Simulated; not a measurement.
# Os/BeO/Rh, plane by plane

A film of BeO between Os and Rh, with empty space beyond the electrodes. The atoms were relaxed with PBE.

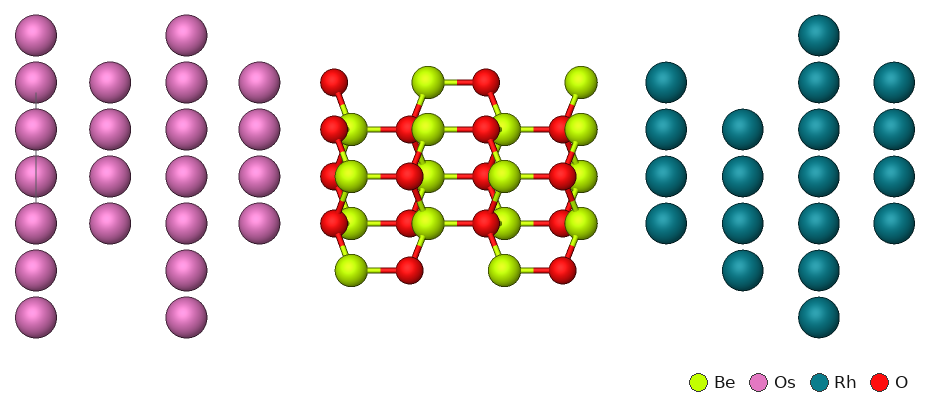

BeO has the wurtzite structure here. Left to right the picture shows four planes of Os, eight planes that each hold Be or O, and four planes of Rh. From its first to its last plane the BeO film measures 7.12 Å. Next to it the electrodes' nearest planes stand 2.15 Å away on the left and 2.45 Å on the right. To share one net in the plane, the materials are stretched (+) or compressed (−) along the interface: Os by −1.5 % and Rh by +0.1 %.

| plane | atoms | distance to the next (Å) |
| --- | --- | --- |
| 1 | 1 Os | 2.14 |
| 2 | 1 Os | 2.20 |
| 3 | 1 Os | 2.10 |
| 4 | 1 Os | 2.15 |
| 5 | 1 O | 0.50 |
| 6 | 1 Be | 1.68 |
| 7 | 1 O | 0.53 |
| 8 | 1 Be | 1.67 |
| 9 | 1 O | 0.53 |
| 10 | 1 Be | 1.68 |
| 11 | 1 O | 0.53 |
| 12 | 1 Be | 2.45 |
| 13 | 1 Rh | 2.21 |
| 14 | 1 Rh | 2.20 |
| 15 | 1 Rh | 2.17 |
| 16 | 1 Rh |  |

The run (relaxation of atoms, PBE, BeOsRhO, 16 atoms, k-mesh 12×12×1, cutoff 420 eV) took 52 s on 4 threads of Arm Neoverse V2, shared host.
